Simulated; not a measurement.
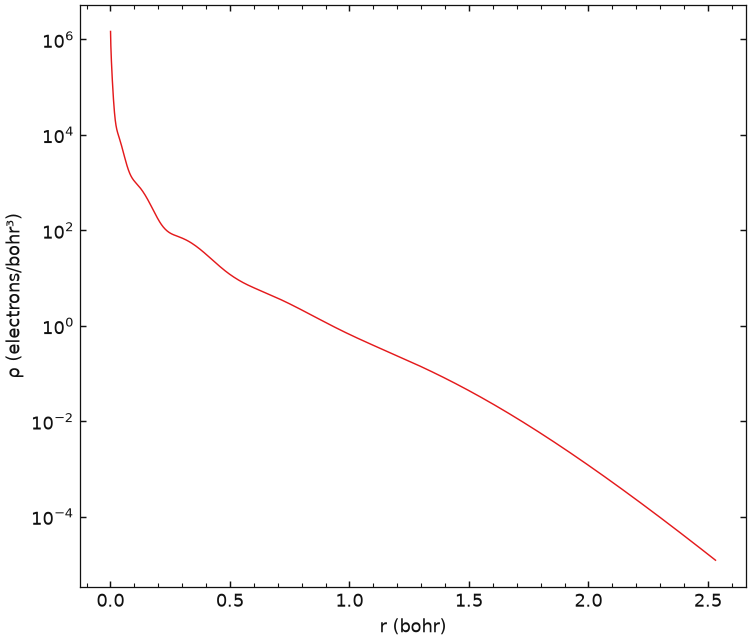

The Po²⁶⁺ ion in the configuration [Xe] 4f1 5d1 6s2 (high spin). Method: scalar-relativistic Kohn-Sham, PBE, spin-polarised, spherical densities, finite nucleus; computed with the in-house radial solver.

The plot shows the electron density ρ(r) on a logarithmic scale.

What does the plot show?

Answer. The density falls from 1.5×10⁶ electrons/bohr³ at the inner end (r = 0.00060 bohr) to 0.001 at r = 2.02 bohr, a common measure of the size of an atom or ion. The highest occupied orbital, 6s down (⟨r⟩ = 1.10 bohr, −502.1 eV), is also the most diffuse and sets the fall-off far out: over the last part drawn ln ρ falls by 8.6 per bohr, against 2√(−2ε) = 12 for the pure exponential. The steps in the slope mark the shells; the radial density has its minima at 0.020, 0.084 and 0.24 bohr.

Time and hardware: the run behind this took 0.35 s of wall time on one thread (processor not recorded).
